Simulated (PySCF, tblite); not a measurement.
# C6H5FO: changes of charge, part 2 of 2

tblite 0.8.0 and PySCF 2.14.0. Atoms count from 0.

### 10 Relaxing the molecule at PBE0-D3(BJ)/def2-SVP

This step treats C6H5FO+ (doublet), labelled `O[C]1C=CC=CC1=[F+]` (the label fixes atoms and charge, not where charge and spin sit).

Job settings and geometry (Å):

```
{"job": {"xc": "PBE0", "basis": "def2-SVP", "d3": "d3bj", "grid": 1, "kind": "geom"}, "charge": 1, "multiplicity": 2}
O      2.376687     0.550570    -0.068988
C      1.122984     0.223976    -0.035341
C      0.625069    -1.099749    -0.017978
C     -0.725324    -1.327184     0.017199
C     -1.644578    -0.249000     0.038586
C     -1.200311     1.065271     0.023031
C      0.156717     1.310893    -0.014445
F      0.629352     2.531679    -0.033506
H      3.013568    -0.188194    -0.083002
H      1.323959    -1.924391    -0.033441
H     -1.102314    -2.339375     0.028419
H     -2.704651    -0.457047     0.066299
H     -1.890169     1.896478     0.038841
```

Standard output:

```text
step   0  E = -405.66335230  max force = 0.017521
step   1  E = -405.66000357  max force = 0.015623
step   2  E = -405.66387998  max force = 0.007034
step   3  E = -405.66461095  max force = 0.001368
step   4  E = -405.66464434  max force = 0.002059
step   5  E = -405.66465650  max force = 0.001496
step   6  E = -405.66467177  max force = 0.000181
step   7  E = -405.66467210  max force = 0.000176
optimisation converged
```

Run time: 1.8 min. Hardware: 1 thread of Arm Neoverse V1, shared host; peak memory 0.55 GiB.

The steps of the relaxation: (the energy doesn't fall at every step)

```csv
step,energy from step 0 (eV),largest force component (eV/Å)
0,0.0000,0.9010
1,0.0911,0.8034
2,-0.0144,0.3617
3,-0.0342,0.0703
4,-0.0352,0.1059
5,-0.0355,0.0769
6,-0.0359,0.0093
7,-0.0359,0.0091
```

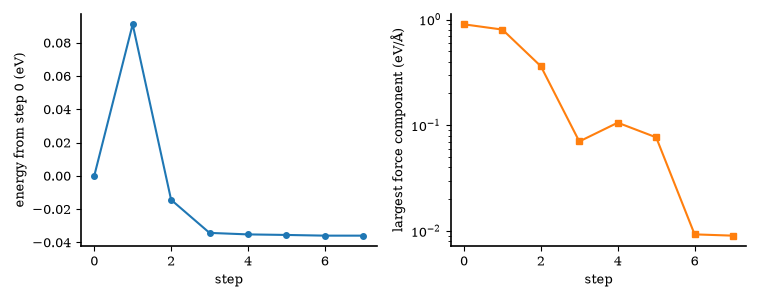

Energy and force, step by step.

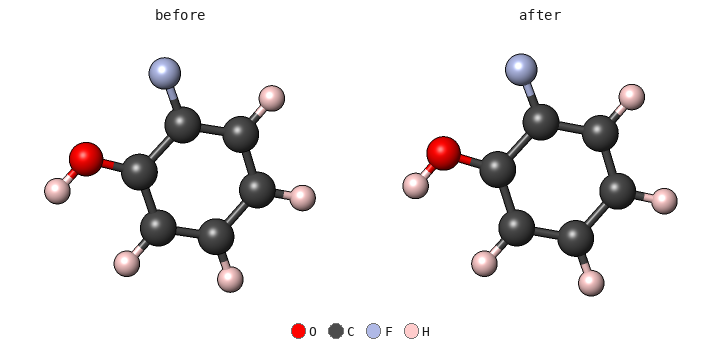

Before and after, at one scale.

Distances of close pairs at the start and the end, largest changes first:

| bond | before (Å) | after (Å) | change (Å) |
| --- | --- | --- | --- |
| C6–F7 | 1.309 | 1.292 | -0.017 |
| C3–C4 | 1.417 | 1.432 | +0.015 |
| C4–H11 | 1.081 | 1.093 | +0.012 |
| C3–H10 | 1.080 | 1.092 | +0.012 |
| C2–H9 | 1.081 | 1.093 | +0.012 |
| C5–H12 | 1.080 | 1.092 | +0.012 |
| C5–C6 | 1.380 | 1.383 | +0.003 |
| C4–C5 | 1.387 | 1.391 | +0.003 |

The next job starts from the end point, and lists it.

```csv
at the end point,value
point group (found at 0.08 Å tolerance),Cs
"rotational constants (GHz, main isotopes)","3.283, 2.291, 1.349"
⟨S²⟩,0.767
```

### 11 Harmonic vibrations (C6H5FO+ (doublet), O[C]1C=CC=CC1=[F+]): PBE0-D3(BJ)/def2-SVP

Job settings and geometry (Å):

```
{"job": {"xc": "PBE0", "basis": "def2-SVP", "d3": "d3bj", "grid": 2, "kind": "hessian"}, "charge": 1, "multiplicity": 2}
O      2.343952     0.573510     0.269855
C      1.105833     0.221226     0.119328
C      0.649382    -1.106329    -0.071893
C     -0.695542    -1.327616    -0.218256
C     -1.630308    -0.243104    -0.179164
C     -1.211971     1.069974     0.007517
C      0.141834     1.310140     0.156291
F      0.612380     2.500219     0.332761
H      2.965935    -0.173957     0.241398
H      1.369502    -1.928420    -0.100002
H     -1.067789    -2.343823    -0.366940
H     -2.695398    -0.457052    -0.299101
H     -1.912826     1.906532     0.039836
```

Standard output:

```text
coarse grid: 11792 points
cycle   1  E = -405.5003028433  dE =  1.770e+00  |g| = 4.952e-01  |ddm| = 3.098e+00
cycle   2  E = -405.3365487417  dE =  1.638e-01  |g| = 8.262e-01  |ddm| = 1.163e+00
cycle   3  E = -405.6010365530  dE = -2.645e-01  |g| = 6.143e-02  |ddm| = 7.231e-01
cycle   4  E = -405.6023297096  dE = -1.293e-03  |g| = 3.785e-02  |ddm| = 8.830e-02
cycle   5  E = -405.6029873363  dE = -6.576e-04  |g| = 9.062e-03  |ddm| = 4.018e-02
cycle   6  E = -405.6030495272  dE = -6.219e-05  |g| = 4.425e-03  |ddm| = 1.556e-02
cycle   7  E = -405.6030669778  dE = -1.745e-05  |g| = 2.365e-03  |ddm| = 7.447e-03
cycle   8  E = -405.6030756042  dE = -8.626e-06  |g| = 1.329e-03  |ddm| = 6.531e-03
final grid: 116920 points
cycle   9  E = -405.6647090770  dE = -1.681e-05  |g| = 7.090e-03  |ddm| = 2.827e-02
cycle  10  E = -405.6646579531  dE =  5.112e-05  |g| = 1.276e-02  |ddm| = 1.868e-02
cycle  11  E = -405.6647335466  dE = -7.559e-05  |g| = 1.130e-03  |ddm| = 1.245e-02
cycle  12  E = -405.6647342540  dE = -7.073e-07  |g| = 3.292e-04  |ddm| = 1.485e-03
cycle  13  E = -405.6647343520  dE = -9.804e-08  |g| = 1.931e-04  |ddm| = 5.221e-04
cycle  14  E = -405.6647344412  dE = -8.923e-08  |g| = 9.658e-05  |ddm| = 5.810e-04
cycle  15  E = -405.6647344849  dE = -4.366e-08  |g| = 5.060e-05  |ddm| = 6.049e-04
cycle  16  E = -405.6647344899  dE = -4.978e-09  |g| = 2.551e-05  |ddm| = 1.817e-04
cycle  17  E = -405.6647344915  dE = -1.601e-09  |g| = 1.016e-05  |ddm| = 9.788e-05
cycle  18  E = -405.6647344921  dE = -5.964e-10  |g| = 5.721e-06  |ddm| = 7.277e-05
cycle  19  E = -405.6647344922  dE = -1.041e-10  |g| = 3.989e-06  |ddm| = 2.856e-05
cycle  20  E = -405.6647344922  dE = -2.456e-11  |g| = 2.270e-06  |ddm| = 1.645e-05
converged SCF energy = -405.6647344922

mode    cm-1
  1     149.9
  2     266.6
  3     314.4
  4     430.6
  5     451.5
  6     454.7
  7     543.1
  8     572.4
  9     619.2
 10     728.7
 11     781.1
 12     785.8
 13     862.4
 14     871.2
 15     986.4
 16    1014.8
 17    1017.3
 18    1124.6
 19    1143.4
 20    1185.8
 21    1289.2
 22    1356.8
 23    1401.3
 24    1462.8
 25    1548.5
 26    1563.0
 27    1583.8
 28    1675.7
 29    3222.3
 30    3235.7
 31    3245.1
 32    3250.7
 33    3767.7
ZPE 256.638  H(298)-E 275.585  G(298)-E 175.285 kJ/mol  S 336.41 J/(mol K)
```

It took 17 min on 1 thread of Arm Neoverse V1, shared host; peak memory 2.2 GiB.

Zero-point energy 256.64 kJ/mol (xTB gave 240.98).

### 12 Single point (C₆H₅FO): wB97X-D3(BJ)/ma-def2-TZVP

Geometry: PBE0-D3(BJ)/def2-SVP, that of another charge or spin state.

The job, as its differences from that of step 11:

```diff
@@ -1,2 +1,2 @@
-{"job": {"xc": "PBE0", "basis": "def2-SVP", "d3": "d3bj", "grid": 2, "kind": "hessian"}, "charge": 1, "multiplicity": 2}
+{"job": {"kind": "sp", "xc": "wB97X", "basis": "ma-def2-TZVP", "d3": "d3bj", "grid": 2}, "charge": 0, "multiplicity": 1}
 O      2.343952     0.573510     0.269855
```

Standard output:

```text
coarse grid: 11792 points
cycle   1  E = -406.8948453243  dE =  1.906e+00  |g| = 7.097e-01  |ddm| = 4.121e+00
cycle   2  E = -406.9135921190  dE = -1.875e-02  |g| = 7.127e-01  |ddm| = 1.935e+00
cycle   3  E = -406.9914183034  dE = -7.783e-02  |g| = 6.656e-02  |ddm| = 8.382e-01
cycle   4  E = -406.9922863292  dE = -8.680e-04  |g| = 2.399e-02  |ddm| = 1.276e-01
cycle   5  E = -406.9924135985  dE = -1.273e-04  |g| = 9.499e-03  |ddm| = 4.100e-02
cycle   6  E = -406.9924331423  dE = -1.954e-05  |g| = 1.756e-03  |ddm| = 1.233e-02
cycle   7  E = -406.9924344118  dE = -1.270e-06  |g| = 8.856e-04  |ddm| = 5.196e-03
final grid: 116920 points
cycle   8  E = -406.9779460881  dE = -6.194e-05  |g| = 5.978e-03  |ddm| = 1.190e-01
cycle   9  E = -406.9779468085  dE = -7.203e-07  |g| = 5.723e-03  |ddm| = 1.066e-02
cycle  10  E = -406.9779510951  dE = -4.287e-06  |g| = 4.593e-04  |ddm| = 3.617e-03
cycle  11  E = -406.9779511401  dE = -4.505e-08  |g| = 2.001e-04  |ddm| = 9.759e-04
cycle  12  E = -406.9779511524  dE = -1.228e-08  |g| = 4.600e-05  |ddm| = 3.600e-04
cycle  13  E = -406.9779511541  dE = -1.662e-09  |g| = 2.592e-05  |ddm| = 1.321e-04
converged SCF energy = -406.9779511541
```

It took 29 s on 1 thread of Arm Neoverse V1, shared host; peak memory 1.4 GiB.

### 13 Single point (C6H5FO+ (doublet), O[C]1C=CC=CC1=[F+]): wB97X-D3(BJ)/ma-def2-TZVP

Geometry: PBE0-D3(BJ)/def2-SVP.

The job, as its differences from that of step 12:

```diff
@@ -1,2 +1,2 @@
-{"job": {"kind": "sp", "xc": "wB97X", "basis": "ma-def2-TZVP", "d3": "d3bj", "grid": 2}, "charge": 0, "multiplicity": 1}
+{"job": {"kind": "sp", "xc": "wB97X", "basis": "ma-def2-TZVP", "d3": "d3bj", "grid": 2}, "charge": 1, "multiplicity": 2}
 O      2.343952     0.573510     0.269855
```

Standard output:

```text
final grid: 116920 points
cycle   1  E = -406.6649981938  dE = -2.144e-02  |g| = 1.669e-01  |ddm| = 4.661e-01
cycle   2  E = -406.6706501794  dE = -5.652e-03  |g| = 1.296e-01  |ddm| = 3.034e-01
cycle   3  E = -406.6775898974  dE = -6.940e-03  |g| = 2.100e-02  |ddm| = 1.240e-01
cycle   4  E = -406.6777979074  dE = -2.080e-04  |g| = 6.968e-03  |ddm| = 1.495e-02
cycle   5  E = -406.6779114923  dE = -1.136e-04  |g| = 3.593e-03  |ddm| = 1.672e-02
cycle   6  E = -406.6779390450  dE = -2.755e-05  |g| = 1.641e-03  |ddm| = 7.045e-03
cycle   7  E = -406.6779473122  dE = -8.267e-06  |g| = 8.507e-04  |ddm| = 4.362e-03
cycle   8  E = -406.6779497084  dE = -2.396e-06  |g| = 5.684e-04  |ddm| = 2.262e-03
cycle   9  E = -406.6779507189  dE = -1.010e-06  |g| = 3.242e-04  |ddm| = 1.438e-03
cycle  10  E = -406.6779511289  dE = -4.100e-07  |g| = 1.348e-04  |ddm| = 1.155e-03
cycle  11  E = -406.6779512071  dE = -7.826e-08  |g| = 6.972e-05  |ddm| = 5.910e-04
cycle  12  E = -406.6779512168  dE = -9.666e-09  |g| = 4.073e-05  |ddm| = 1.132e-04
converged SCF energy = -406.6779512168
```

Run time: 58 s. Hardware: 1 thread of Arm Neoverse V1, shared host; peak memory 1.6 GiB.

### 14 Single point (C6H5FO): wB97X-D3(BJ)/ma-def2-TZVP in dichloromethane

Geometry: PBE0-D3(BJ)/def2-SVP.

Job settings and geometry (Å):

```
{"job": {"kind": "sp", "xc": "wB97X", "basis": "ma-def2-TZVP", "d3": "d3bj", "grid": 2, "solvent": "dichloromethane"}, "charge": 0, "multiplicity": 1}
O      2.416376     0.572431    -0.065647
C      1.110619     0.246340    -0.031582
C      0.630130    -1.063846    -0.013326
C     -0.740745    -1.322387     0.022004
C     -1.652060    -0.271098     0.039442
C     -1.184770     1.044514     0.021382
C      0.176747     1.293288    -0.013832
F      0.627268     2.544261    -0.031641
H      2.941499    -0.234535    -0.074044
H      1.347112    -1.890746    -0.027775
H     -1.091142    -2.356583     0.035051
H     -2.725591    -0.466671     0.066826
H     -1.865680     1.897987     0.034273
```

Standard output:

```text
final grid: 116920 points
cycle   1  E = -406.9988217341  dE = -1.058e-03  |g| = 2.156e-02  |ddm| = 6.631e-01
cycle   2  E = -406.9989166718  dE = -9.494e-05  |g| = 1.512e-02  |ddm| = 1.583e-01
cycle   3  E = -406.9989605923  dE = -4.392e-05  |g| = 3.526e-03  |ddm| = 3.492e-02
cycle   4  E = -406.9989646586  dE = -4.066e-06  |g| = 1.548e-03  |ddm| = 2.674e-02
cycle   5  E = -406.9989654687  dE = -8.101e-07  |g| = 3.687e-04  |ddm| = 1.071e-02
cycle   6  E = -406.9989655159  dE = -4.715e-08  |g| = 1.329e-04  |ddm| = 8.787e-04
cycle   7  E = -406.9989655252  dE = -9.362e-09  |g| = 4.669e-05  |ddm| = 4.590e-04
converged SCF energy = -406.9989655252
```

It took 25 s on 1 thread of Arm Neoverse V1, shared host; peak memory 1.6 GiB.

### 15 Single point (C₆H₅FO+ (doublet), O[C]1C=CC=CC1=[F+]): wB97X-D3(BJ)/ma-def2-TZVP in dichloromethane

Geometry: PBE0-D3(BJ)/def2-SVP.

Job settings and geometry (Å):

```
{"job": {"kind": "sp", "xc": "wB97X", "basis": "ma-def2-TZVP", "d3": "d3bj", "grid": 2, "solvent": "dichloromethane"}, "charge": 1, "multiplicity": 2}
O      2.343952     0.573510     0.269855
C      1.105833     0.221226     0.119328
C      0.649382    -1.106329    -0.071893
C     -0.695542    -1.327616    -0.218256
C     -1.630308    -0.243104    -0.179164
C     -1.211971     1.069974     0.007517
C      0.141834     1.310140     0.156291
F      0.612380     2.500219     0.332761
H      2.965935    -0.173957     0.241398
H      1.369502    -1.928420    -0.100002
H     -1.067789    -2.343823    -0.366940
H     -2.695398    -0.457052    -0.299101
H     -1.912826     1.906532     0.039836
```

Standard output:

```text
final grid: 116920 points
cycle   1  E = -406.7610539351  dE = -9.150e-04  |g| = 1.622e-02  |ddm| = 4.315e-01
cycle   2  E = -406.7611141967  dE = -6.026e-05  |g| = 1.550e-02  |ddm| = 8.961e-02
cycle   3  E = -406.7611933647  dE = -7.917e-05  |g| = 2.513e-03  |ddm| = 1.730e-02
cycle   4  E = -406.7612044265  dE = -1.106e-05  |g| = 1.502e-03  |ddm| = 1.620e-02
cycle   5  E = -406.7612097900  dE = -5.364e-06  |g| = 9.072e-04  |ddm| = 4.920e-03
cycle   6  E = -406.7612148114  dE = -5.021e-06  |g| = 8.124e-04  |ddm| = 2.664e-03
cycle   7  E = -406.7612218716  dE = -7.060e-06  |g| = 4.241e-04  |ddm| = 5.571e-03
cycle   8  E = -406.7612235873  dE = -1.716e-06  |g| = 2.591e-04  |ddm| = 2.602e-03
cycle   9  E = -406.7612241579  dE = -5.706e-07  |g| = 9.653e-05  |ddm| = 1.960e-03
cycle  10  E = -406.7612242043  dE = -4.640e-08  |g| = 5.236e-05  |ddm| = 4.614e-04
cycle  11  E = -406.7612242126  dE = -8.321e-09  |g| = 2.904e-05  |ddm| = 1.628e-04
converged SCF energy = -406.7612242126
```

Run time: 55 s. Hardware: 1 thread of Arm Neoverse V1, shared host; peak memory 1.6 GiB.

### 16 Changes of charge: wB97X-D3(BJ)/ma-def2-TZVP

This step combines the energies above: geometries from PBE0-D3(BJ)/def2-SVP, zero-point and thermal terms from PBE0-D3(BJ)/def2-SVP.

Job settings and geometry (Å):

```
{"job": {"kind": "rx", "dirs": [1], "geom": {"xc": "PBE0", "basis": "def2-SVP", "d3": "d3bj", "grid": 1}, "hess": 1, "level": {"xc": "wB97X", "basis": "ma-def2-TZVP", "d3": "d3bj", "solvents": ["dichloromethane"]}}, "charge": 0, "multiplicity": 1}
O      2.416376     0.572431    -0.065647
C      1.110619     0.246340    -0.031582
C      0.630130    -1.063846    -0.013326
C     -0.740745    -1.322387     0.022004
C     -1.652060    -0.271098     0.039442
C     -1.184770     1.044514     0.021382
C      0.176747     1.293288    -0.013832
F      0.627268     2.544261    -0.031641
H      2.941499    -0.234535    -0.074044
H      1.347112    -1.890746    -0.027775
H     -1.091142    -2.356583     0.035051
H     -2.725591    -0.466671     0.066826
H     -1.865680     1.897987     0.034273
```

Output (the driver's rows laid out field by field):

```text
ionisation and electron attachment, wB97X-D3(BJ)/ma-def2-TZVP // PBE0-D3(BJ)/def2-SVP

row 1
  change                  oxidation
  charge                  1
  multiplicity            2
  vertical_ev             8.6753
  vertical_s2             0.775
  formula                 C6H5FO
  smiles                  O[C]1C=CC=CC1=[F+]
  kept                    yes
  pieces                  1
  point_group             Cs
  adiabatic_electronic_ev 8.471
  adiabatic_ev            8.4716
  free_energy_ev          8.4514
  s2                      0.775
  bonds_moved             1 6 1.403 1.455; 0 1 1.346 1.296; 3 4 1.391 1.432; 6 7 1.33 1.292
  spin_on                 4 C 0.331; 6 C 0.264; 1 C 0.229; 0 O 0.184
  charge_moved            0 O 0.153; 4 C 0.141; 6 C 0.118; 1 C 0.118
  vertical_back_ev        8.1634
  relaxation_parent_ev    0.3076
  relaxation_ion_ev       0.2043
  reorganisation_ev       0.5119
  solution                solvent dichloromethane, absolute_potential_v 6.4497, solvation_parent_kj -25.49, solvation_ion_kj -218.63
```

Wall time 31 min (1 thread of Arm Neoverse V1, shared host); peak memory 1.6 GiB.

Energy taken up on oxidation, or given off on reduction (eV; adiabatic with zero-point energy):

| change | product | vertical | adiabatic | free energy | reorganisation | ⟨S²⟩ |
| --- | --- | --- | --- | --- | --- | --- |
| oxidation (multiplicity 2) | O[C]1C=CC=CC1=[F+] | 8.68 | 8.47 | 8.45 | 0.51 | 0.78 |

On oxidation to multiplicity 2 charge changes most on O0 (+0.15 e), C4 (+0.14 e), C6 (+0.12 e); the spin sits on C4 (0.33), C6 (0.26), C1 (0.23); the bond C1–C6 goes from 1.403 to 1.455 Å; the absolute potential is 6.45 V in dichloromethane.

### 17 Summary of results

This closing draws on all 2 parts.

| quantity | value |
| --- | --- |
| strongest single infrared mode (GFN2-xTB) | 1298 cm⁻¹, 203 km/mol |
| zero-point energy (GFN2-xTB) | 58.5 kcal/mol |
| point group | Cs |
| rotational constants (main isotopes) | 3.31, 2.25, 1.34 GHz |
| ionisation energy (wB97X-D3(BJ)/ma-def2-TZVP) | vertical 8.68 eV, adiabatic 8.47 eV |

What this shows: No mode is imaginary among the 33: a minimum at this level. The strongest single mode, at 1298 cm⁻¹, has its largest shares on C1, H9 and C2 (the list is cut at 3 atoms). Unscaled tight-binding wavenumbers are off by several per cent, some by more. Its intensities can rank the bands wrongly. The optimisation took 6 steps and gained 0.039 eV; among the close pairs (by a distance rule), C6–F7 changed most, from 1.348 to 1.330 Å (PBE0/def2-SVP). At wB97X-D3(BJ)/ma-def2-TZVP, relaxation with the zero-point term after oxidation moves the energy taken up from 8.68 eV (vertical) to 8.47 eV (adiabatic, with zero-point energy).
